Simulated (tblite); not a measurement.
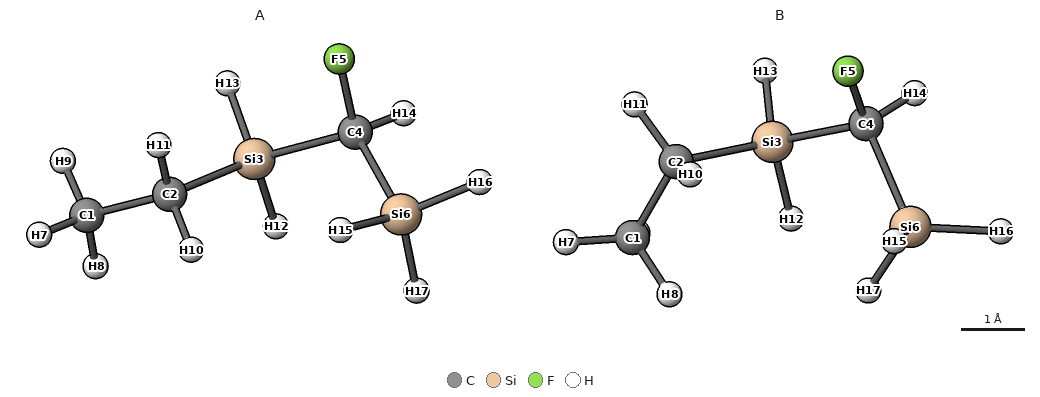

Two geometries of C3H11FSi2, drawn at one scale. One is the start of a relaxation, the other its converged end. Style: ball-and-stick. Shown at a tilt.

Level of theory: GFN2-xTB geometry optimisation, gas phase in tblite 0.8.0. 

> Which one is relaxed?

Structure A is the relaxed one. The largest move after the best rigid fit is that of H9, 1.53 Å. Largest moves by element: H 1.53 Å, F 0.70 Å, C 0.56 Å, Si 0.43 Å. Among the contacts that change: C4–Si6 1.860 → 1.915 Å, Si3–C4 1.874 → 1.920 Å, C2–Si3 1.859 → 1.898 Å, C2–H11 1.126 → 1.092 Å. Bond angles that change, for instance: Si3–C4–Si6 109.2° → 118.7°, C1–C2–Si3 106.6° → 112.6°, Si3–C4–F5 112.5° → 107.5°. Groups turn about C2–Si3 by about 45°, C4–Si6 by about 40°, Si3–C4 by about 25°. The energy falls by 50.1 kJ/mol in 223 geometry steps. The run took 2.3 s on 1 thread of Arm Neoverse N1 (shared host).
